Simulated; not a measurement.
# Where Li sits on Al(111)

Li atoms on one face of an Al(111) slab of four planes, one for every four atoms of the outermost plane. The atoms were relaxed with PBE. Deeper planes are drawn paler.

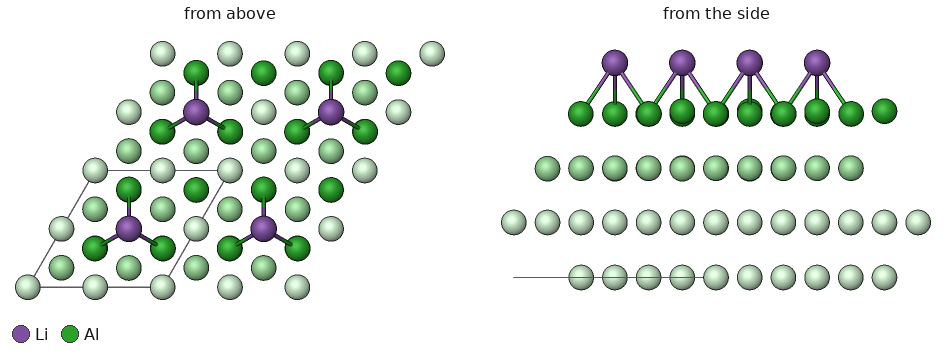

Each Li sits in a hollow between three atoms, 2.14 Å above the outermost plane of Al, with Li–Al distances of 2.74 Å. No atom of the second plane lies below it, which makes it the fcc hollow. Whether another site would be lower in energy isn't told by this run.

Cost of the run (relaxation of atoms and DOS, PBE, LiAl16, 17 atoms, k-mesh 6×6×1, cutoff 420 eV): 36 s of wall time on 2 threads of Intel Xeon Platinum 8259CL at 2.50GHz (Skylake/Cascade Lake), shared host.
